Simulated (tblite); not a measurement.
Run report: C₂H₉NOSi₂, relaxed scan

The run: relaxed scan of C₂H₉NOSi₂, SMILES [SiH3]O[Si@@H]1CCN1. Method and program: GFN2-xTB relaxed scan under a harmonic restraint, gas phase (tblite 0.8.0).

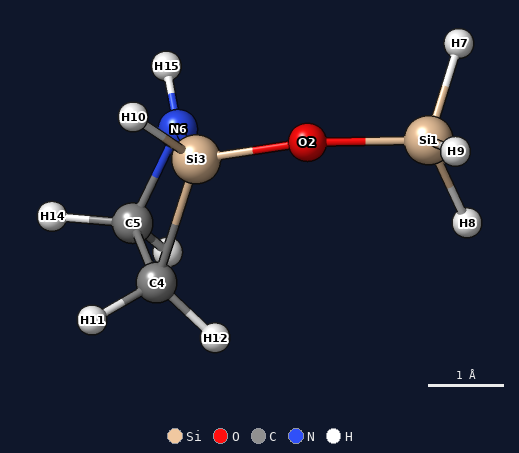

Fig. 1: The input geometry (ball-and-stick view, seen at a tilt; atoms are numbered from 1 in the order of the input).

## Input file
```
{"job": {"xc": "GFN2-xTB", "basis": "xTB", "coordinate": [["t", [14, 4, 2, 5], 0.3333333333333333], ["t", [4, 2, 14, 5], 0.3333333333333333], ["t", [2, 14, 4, 5], 0.3333333333333333]], "kind": "drive"}, "charge": 0, "multiplicity": 1}
Si     2.816243    -0.074875    -0.542320
O      1.385634    -0.798597    -0.304168
Si    -0.191015    -0.904534     0.033135
C     -1.495729     0.126705    -0.901908
C     -1.907434     0.716698     0.451734
N     -0.796536     0.172421     1.223576
H      3.449119     0.064816     0.767968
H      2.614808     1.227365    -1.176875
H      3.533099    -1.001138    -1.415843
H     -0.392355    -2.346003     0.145454
H     -2.291967    -0.418656    -1.396545
H     -1.117774     0.878140    -1.588074
H     -1.926764     1.809687     0.487404
H     -2.877441     0.338977     0.791450
H     -0.806301     0.216983     2.229539
```

The first line tells a small driver script what to run in tblite; the rest is the geometry in Å.

Hardware: 1 CPU thread, shared host.

Command:
```bash
OMP_NUM_THREADS=1 python <driver script> task.json out
```

## What the program printed
```
point  coordinate     E/eV
  0    -11.900     -528.53043
  1     -8.000     -528.52656
  2     -4.100     -528.52088
  3     -0.200     -528.51446
  4      3.700     -528.50715
  5      7.600     -528.49863
  6     11.500     -528.49323
  7     15.400     -528.48340
```

## Key numbers

- outcome: converged
- wall time: 2.2 s
- peak memory: 0.18 GiB

Hardware: one thread of Intel Xeon at 2.5 GHz. The machine was shared with other jobs.
